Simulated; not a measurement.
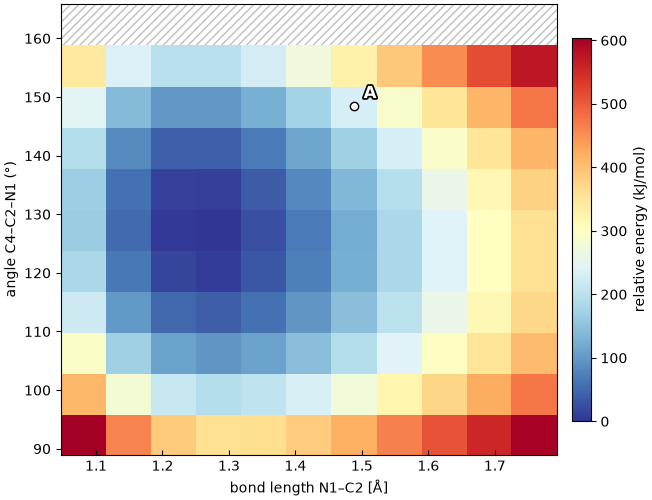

C2H2ClNS, SMILES N=C(Cl)C=S. The first coordinate is: bond length N1–C2; the second: angle C4–C2–N1. Nothing is relaxed (all other coordinates rigid). The scan uses an 11 × 11 grid. At 11 points there is no value. Points are written as (first, second). All energies are given in kJ/mol relative to the lowest grid point. The calculation used an electronic-structure code, RKS PBE0-D4/def2-SVP.

Drawn: one coloured cell a grid point, hatched blanks where no value was computed, the point A.

Question: Which way does the force act at A, and how strong is it?

Answer: A, at (1.488 Å, 148.4°), is not a stationary point. The computed force is 870 kJ/mol for each Å towards smaller values of bond length N1–C2 and 11 kJ/mol for each degree towards smaller values of angle C4–C2–N1.

Timing: the run behind this (7 atoms in its input) took 8.6 min of wall time on one thread of Arm Neoverse V2. The host was shared, so the time is rough. The program was a development build.
